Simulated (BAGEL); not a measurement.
**triplet TiNH2Cl3 at 4 levels**

Wanted: a comparison of 4 runs (UHF/STO-3G, ROHF/6-31G*, ROHF/def2-SVP, UHF/def2-SVP) of triplet TiNH2Cl3. 

The results are computed with BAGEL 1.2.2.

**1. The structure to begin with**

TiNH2Cl3: 7 atoms, total charge 0, spin state triplet. As SMILES of the parent species, `[NH2][Ti]([Cl])([Cl])[Cl]`. The coordinates come from a PBE0-D4/def2-TZVP relaxation. That shape belongs to the parent species and isn't relaxed for this state.

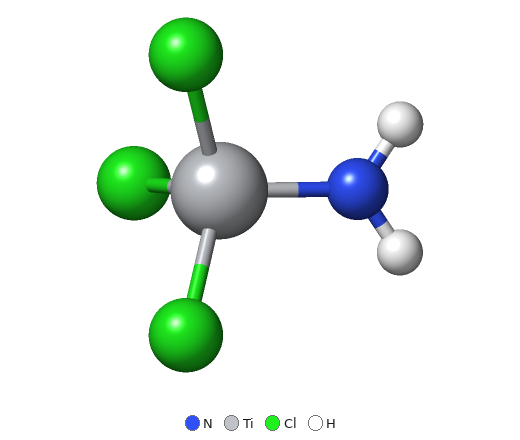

Viewed from a chosen angle; nitrogen blue, titanium light grey, chlorine green, hydrogen white.

**2. A single-point energy at UHF/STO-3G (density fitting with qzvpp-jkfit) (run 1)**

input.json reads:

```json
{ "bagel" : [

{
  "title" : "molecule",
  "basis" : "sto-3g",
  "df_basis" : "qzvpp-jkfit",
  "angstrom" : true,
  "geometry" : [
    { "atom" : "N", "xyz" : [   -0.676400,    0.479600,    0.813100 ] },
    { "atom" : "Ti", "xyz" : [    0.416000,   -0.273300,   -0.459100 ] },
    { "atom" : "Cl", "xyz" : [    1.922500,   -1.442100,    0.599700 ] },
    { "atom" : "Cl", "xyz" : [   -0.771400,   -1.594700,   -1.742800 ] },
    { "atom" : "Cl", "xyz" : [    1.232300,    1.358700,   -1.654500 ] },
    { "atom" : "H", "xyz" : [   -1.200200,    1.334700,    0.679200 ] },
    { "atom" : "H", "xyz" : [   -0.861700,    0.068900,    1.718900 ] }
  ]
},
{ "title" : "uhf", "nopen" : 2 },
{ "title" : "print", "file" : "orbitals.molden", "orbitals" : true }

]}
```

Launch:

```sh
BAGEL_NUM_THREADS=1 BAGEL input.json > input.out
```

Log:

```text
* using 1 threads per process

  ===============================================================
  ===============================================================

  *** Geometry ***

  { "atom" : "N", "xyz" : [     -1.278211,      0.906313,      1.536536 ] },
  { "atom" : "Ti", "xyz" : [      0.786126,     -0.516462,     -0.867573 ] },
  { "atom" : "Cl", "xyz" : [      3.632998,     -2.725174,      1.133269 ] },
  { "atom" : "Cl", "xyz" : [     -1.457735,     -3.013546,     -3.293415 ] },
  { "atom" : "Cl", "xyz" : [      2.328710,      2.567571,     -3.126552 ] },
  { "atom" : "H", "xyz" : [     -2.268049,      2.522217,      1.283502 ] },
  { "atom" : "H", "xyz" : [     -1.628377,      0.130202,      3.248250 ] },

  Number of auxiliary basis functions:      761

  Since a DF basis is specified, we compute 2- and 3-index integrals:
    o Being stored without compression. Storage requirement is 0.016 GB

  Number of basis functions:       52
  Number of electrons      :       82

    * METHOD: MOLECULE                             0.40

  *** Open-shell HF ***

  === Nuclear Repulsion ===
   532.6293890790

      * DIIS with orbital gradients will be used.

  === UHF iteration (sto-3g) ===
      0      -2258.53382920          0.01905408           0.18
      1      -2258.64594330          0.00781399           0.17
      2      -2258.65898291          0.00265564           0.17
      3      -2258.66104715          0.00042186           0.16
      4      -2258.66127995          0.00009830           0.16
      5      -2258.66131645          0.00005524           0.16
      6      -2258.66133328          0.00003776           0.17
      7      -2258.66133910          0.00002716           0.17
      8      -2258.66134265          0.00001817           0.19
      9      -2258.66134536          0.00001254           0.17
[... 14 lines of this table left out ...]
     24      -2258.66134678          0.00000002           0.16
     25      -2258.66134678          0.00000002           0.17
     26      -2258.66134678          0.00000001           0.17
     27      -2258.66134678          0.00000001           0.18
    * SCF iteration converged.

    * S^2 (UHF) is 2.0070

    * Permanent dipole moment:
           (    1.986174,    -1.322301,    -2.253816) a.u.

    * METHOD: UHF                                  4.86

    * METHOD: PRINT                                0.00

  ===============================================================
```

Wall time 5.7 s (1 thread of Intel Xeon 6975P-C (Granite Rapids), shared host); peak memory 0.14 GiB.

**3. The energy at ROHF/6-31G(d) (density fitting with qzvpp-jkfit, spherical functions) (run 2)**

hf.json reads:

```json
{ "bagel": [

{
  "title": "molecule",
  "basis": "6-31gs.json",
  "df_basis": "qzvpp-jkfit",
  "angstrom": true,
  "geometry": [
    { "atom": "N", "xyz": [   -0.676400,    0.479600,    0.813100 ] },
    { "atom": "Ti", "xyz": [    0.416000,   -0.273300,   -0.459100 ] },
    { "atom": "Cl", "xyz": [    1.922500,   -1.442100,    0.599700 ] },
    { "atom": "Cl", "xyz": [   -0.771400,   -1.594700,   -1.742800 ] },
    { "atom": "Cl", "xyz": [    1.232300,    1.358700,   -1.654500 ] },
    { "atom": "H", "xyz": [   -1.200200,    1.334700,    0.679200 ] },
    { "atom": "H", "xyz": [   -0.861700,    0.068900,    1.718900 ] }
  ]
},
{
  "title": "rohf",
  "nopen": 2
},
{
  "title": "print",
  "file": "orbitals.molden",
  "orbitals": true
}

]}
```

The basis set 6-31G* is read from a file made from the Basis Set Exchange's data (not shown).

Launch:

```sh
BAGEL_NUM_THREADS=1 BAGEL hf.json > hf.out
```

Log:

```text
* using 1 threads per process

  ===============================================================
  ===============================================================

  *** Geometry ***

  { "atom" : "N", "xyz" : [     -1.278211,      0.906313,      1.536536 ] },
  { "atom" : "Ti", "xyz" : [      0.786126,     -0.516462,     -0.867573 ] },
  { "atom" : "Cl", "xyz" : [      3.632998,     -2.725174,      1.133269 ] },
  { "atom" : "Cl", "xyz" : [     -1.457735,     -3.013546,     -3.293415 ] },
  { "atom" : "Cl", "xyz" : [      2.328710,      2.567571,     -3.126552 ] },
  { "atom" : "H", "xyz" : [     -2.268049,      2.522217,      1.283502 ] },
  { "atom" : "H", "xyz" : [     -1.628377,      0.130202,      3.248250 ] },

  Number of auxiliary basis functions:      761

  Since a DF basis is specified, we compute 2- and 3-index integrals:
    o Being stored without compression. Storage requirement is 0.068 GB

  Number of basis functions:      106
  Number of electrons      :       82

    * METHOD: MOLECULE                             0.59

  *** Open-shell HF ***

  === Nuclear Repulsion ===
   532.6293890790

      * DIIS with orbital gradients will be used.

  === ROHF iteration (6-31gs.json) ===
      0      -2281.93105453          0.03111420           0.43
      1      -2280.68246254          0.10323757           0.40
      2      -2281.04144071          0.06096140           0.40
      3      -2282.39122953          0.02553653           0.42
      4      -2282.54878572          0.00480883           0.39
      5      -2282.55875647          0.00112046           0.38
      6      -2282.55986676          0.00036070           0.40
      7      -2282.56010570          0.00018145           0.40
      8      -2282.56018732          0.00013539           0.38
      9      -2282.56026416          0.00011979           0.38
[... 37 lines of this table left out ...]
     47      -2282.56060557          0.00000002           0.41
     48      -2282.56060557          0.00000001           0.41
     49      -2282.56060557          0.00000001           0.42
     50      -2282.56060557          0.00000001           0.41
    * SCF iteration converged.

    * S^2 (ROHF) is 2.0000

    * Permanent dipole moment:
           (    2.104520,    -1.393751,    -2.378211) a.u.

    * METHOD: ROHF                                20.98

    * METHOD: PRINT                                0.01

  ===============================================================
```

It took 22 s on 1 thread of Intel Xeon 6975P-C (Granite Rapids), shared host; peak memory 0.27 GiB.

Run 3 isn't shown in full; the table further down has it.

**4. A single-point energy at UHF/def2-SVP (density fitting with qzvpp-jkfit) (run 4)**

calc.json reads:

```json
{ "bagel": [

{
  "title": "molecule",
  "basis": "svp",
  "df_basis": "qzvpp-jkfit",
  "angstrom": true,
  "geometry": [
    { "atom": "N", "xyz": [      -0.676400,       0.479600,       0.813100 ] },
    { "atom": "Ti", "xyz": [       0.416000,      -0.273300,      -0.459100 ] },
    { "atom": "Cl", "xyz": [       1.922500,      -1.442100,       0.599700 ] },
    { "atom": "Cl", "xyz": [      -0.771400,      -1.594700,      -1.742800 ] },
    { "atom": "Cl", "xyz": [       1.232300,       1.358700,      -1.654500 ] },
    { "atom": "H", "xyz": [      -1.200200,       1.334700,       0.679200 ] },
    { "atom": "H", "xyz": [      -0.861700,       0.068900,       1.718900 ] }
  ]
},

{
  "title": "uhf",
  "nopen": 2
},

{
  "title": "print",
  "file": "orbitals.molden",
  "orbitals": true
}

]}
```

Launch:

```sh
BAGEL_NUM_THREADS=1 BAGEL calc.json > calc.out
```

Log:

```text
* using 1 threads per process

  ===============================================================
  ===============================================================

  *** Geometry ***

  { "atom" : "N", "xyz" : [     -1.278211,      0.906313,      1.536536 ] },
  { "atom" : "Ti", "xyz" : [      0.786126,     -0.516462,     -0.867573 ] },
  { "atom" : "Cl", "xyz" : [      3.632998,     -2.725174,      1.133269 ] },
  { "atom" : "Cl", "xyz" : [     -1.457735,     -3.013546,     -3.293415 ] },
  { "atom" : "Cl", "xyz" : [      2.328710,      2.567571,     -3.126552 ] },
  { "atom" : "H", "xyz" : [     -2.268049,      2.522217,      1.283502 ] },
  { "atom" : "H", "xyz" : [     -1.628377,      0.130202,      3.248250 ] },

  Number of auxiliary basis functions:      761

  Since a DF basis is specified, we compute 2- and 3-index integrals:
    o Being stored without compression. Storage requirement is 0.072 GB

  Number of basis functions:      109
  Number of electrons      :       82

    * METHOD: MOLECULE                             0.50

  *** Open-shell HF ***

  === Nuclear Repulsion ===
   532.6293890790

      * DIIS with orbital gradients will be used.

  === UHF iteration (svp) ===
      0      -2281.45210549          0.03194532           0.44
      1      -2280.19436453          0.09942349           0.41
      2      -2280.52146434          0.06348256           0.42
      3      -2281.96435340          0.02052275           0.43
      4      -2282.08379791          0.00435855           0.41
      5      -2282.09872397          0.00152078           0.41
      6      -2282.10498215          0.00081572           0.43
      7      -2282.10725651          0.00046299           0.41
      8      -2282.10825137          0.00024912           0.41
      9      -2282.10845837          0.00019491           0.42
[... 44 lines of this table left out ...]
     54      -2282.10958161          0.00000001           0.42
     55      -2282.10958161          0.00000001           0.42
     56      -2282.10958161          0.00000001           0.44
     57      -2282.10958161          0.00000001           0.43
    * SCF iteration converged.

    * S^2 (UHF) is 2.0105

    * Permanent dipole moment:
           (    2.011857,    -1.326104,    -2.265734) a.u.

    * METHOD: UHF                                 24.81

    * METHOD: PRINT                                0.01

  ===============================================================
```

Wall time 26 s (1 thread of Intel Xeon 6975P-C (Granite Rapids), shared host); peak memory 0.28 GiB.

**5. All runs side by side**

```
run                                                                level   energy (Eh)  dipole moment (D)   ⟨S²⟩  wall time
  1                        UHF/STO-3G (density fitting with qzvpp-jkfit)  -2258.661347               8.34  2.007      5.7 s
  2  ROHF/6-31G* (density fitting with qzvpp-jkfit, spherical functions)  -2282.560606               8.81  2.000       22 s
  3                     ROHF/def2-SVP (density fitting with qzvpp-jkfit)  -2282.103499               8.43  2.000       23 s
  4                      UHF/def2-SVP (density fitting with qzvpp-jkfit)  -2282.109582               8.41  2.010       26 s
```

**6. What came out**

| quantity | value |
| --- | --- |
| run 4: total energy | -2282.10958 Eh |
| run 4: dipole moment | 8.41 D |
| run 4: ⟨S²⟩ | 2.010 |

The dipole moment (its size) runs from 8.34 D (UHF/STO-3G) to 8.81 D (ROHF/6-31G*). The two ends differ in method and basis. In run 1 the basis is minimal, so the values are rough. All runs together took 76 s, the longest 26 s.
